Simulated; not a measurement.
## A small benchmark: atomisation enthalpy at 298 K

10 molecules, all hydrocarbons; the atomisation enthalpy at 298 K in kJ/mol, computed less measured. Shapes, held fixed at every level: PBE0-D4/def2-TZVP. Flexible molecules stand in one conformer, not always the lowest. Thermal terms are harmonic and unscaled (PBE0-D4/def2-TZVP); the spin-orbit lowering of the free atoms is taken from their spectra. Programs: an electronic-structure code. Measured values: Active Thermochemical Tables, CRC Handbook of Chemistry and Physics.

Levels: A = r2SCAN-D4/def2-TZVPP; B = BHLYP-D4/def2-TZVPP; C = r2SCAN0-D4/def2-TZVPP; D = MP2/def2-TZVPP.

```
                    molecule  from tabulated heats    A     B    C    D
               CH4 (methane)                  1663   -5   -23  -14  -42
             C2H4 (ethylene)                  2253   -5   -54  -30  -40
          C4H6 (cyclobutene)                  4019   +1  -122  -45  -42
          C4H8 (cyclobutane)                  4584   +4  -109  -32  -57
       C5H8 (1,2-pentadiene)                  5188  +16  -134  -48  -62
           C4H10 (isobutane)                  5183   -2  -103  -36  -86
   C5H10 (2-methyl-2-butene)                  5806   +7  -131  -46  -80
         C6H10 (cyclohexene)                  6486  +11  -162  -49  -66
C6H10 (3-methylcyclopentene)                  6474   +9  -166  -52  -63
    C6H10 (SMILES CC1CC=CC1)                  6467  +18  -158  -43  -56
```

Task: Sum up the errors.

Result: 
| level | kind | mean error | mean absolute error | worst case |
| --- | --- | --- | --- | --- |
| r2SCAN-D4/def2-TZVPP | meta-GGA | +5.4 | 7.8 | C6H10 (SMILES CC1CC=CC1) |
| BHLYP-D4/def2-TZVPP | global hybrid | -116.2 | 116.2 | C6H10 (3-methylcyclopentene) |
| r2SCAN0-D4/def2-TZVPP | global hybrid | -39.5 | 39.5 | C6H10 (3-methylcyclopentene) |
| MP2/def2-TZVPP | perturbation theory | -59.4 | 59.4 | C4H10 |

On this set r2SCAN-D4/def2-TZVPP has the smallest mean absolute error and BHLYP-D4/def2-TZVPP the largest. r2SCAN-D4/def2-TZVPP is too high in 7 of 10; BHLYP-D4/def2-TZVPP is too low in 10 of 10; r2SCAN0-D4/def2-TZVPP is too low in 10 of 10; MP2/def2-TZVPP is too low in 10 of 10. Heats of the atoms come from ATcT where it has them. The tabulated value of C6H10 (SMILES CC1CC=CC1) is in doubt (older tables, estimates, or at odds with other calculations) and kept here. Over the 9 molecules whose values aren't doubted the mean absolute errors are A 6.7; B 111.6; C 39.1; D 59.8. For BHLYP-D4/def2-TZVPP and r2SCAN0-D4/def2-TZVPP the error tends to grow with the atomisation enthalpy. Correlated wave functions converge slowly with the basis. The set is small.

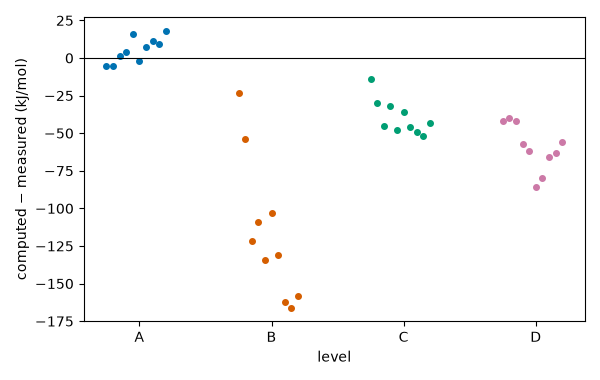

Errors of each level, one point a molecule.

Cost: 50 timed runs behind this (inputs of 5 to 16 atoms) needed 0.25 s to 13 min of wall time each (median 4 s), on 2 to 4 threads of various AMD EPYC, Arm Neoverse and Intel Xeon processors (where recorded), plus one NVIDIA H100 GPU for 15 of the runs. For example: BHLYP-D4/def2-TZVPP single point (10 runs), 0.25 to 18 s each on 2 to 4 threads, plus one NVIDIA H100 GPU for 3 of the runs; r2SCAN-D4/def2-TZVPP single point (10 runs), 0.6 to 9 s each on 2 to 4 threads, plus one NVIDIA H100 GPU for 3 of the runs; r2SCAN0-D4/def2-TZVPP single point (10 runs), 0.5 to 18 s each on 2 to 4 threads, plus one NVIDIA H100 GPU for 3 of the runs; PBE0-D4/def2-TZVP vibrational analysis (10 runs), 1.7 s to 3.7 min each on 2 to 4 threads, plus one NVIDIA H100 GPU for 3 of the runs. Each time covers all that its run computed. Some hosts and some GPUs were shared, and the program was a development build.
